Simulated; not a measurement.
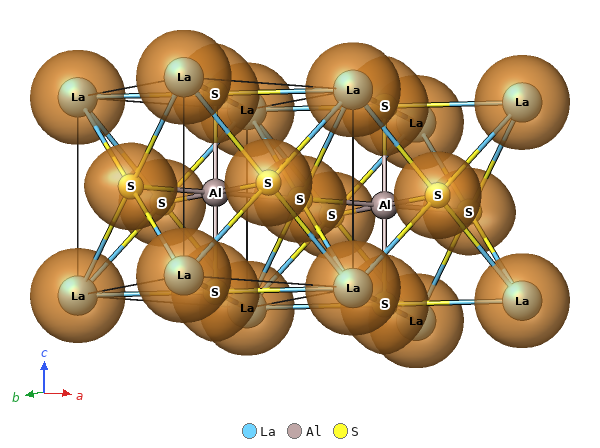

Figure 1: LaAlS3. Isosurface of the valence charge density (pseudo) at 0.5 e/Å³ (orange), seen at an oblique angle. Sticks mark near contacts.

Space group Pm-3m; a cell that goes back to a database of computed crystals (as listed there, or changed since), not necessarily the ambient phase; started from the KZnF3-221 prototype, which need not be the ambient phase.

These are results of DFT, r2SCAN+rVV10, plane waves, PAW, not measurements.

The density is the valence pseudo-density of a PAW calculation; it isn't the true density close to the nuclei.

> Which contacts does the surface bridge?

At this value the density breaks into separate islands; it holds about 55 % of the electrons treated as valence (semicore included). It bridges none of the near contacts. It is pinched off along the sampled Al–S (2.32 Å) and La–S (3.29 Å) contacts. On the grid the lowest density along these lines, outside the cores, is 0.33 e/Å³ (Al–S, 2.32 Å) and 0.13 e/Å³ (La–S, 3.29 Å).

Timing: the r2SCAN+rVV10 single point behind this (5 atoms in its input) took 40 s of wall time on 2 threads of Intel Xeon at 2.5 GHz (Skylake/Cascade Lake), with a peak memory of 0.72 GiB. The host was shared, and the program was a development build.
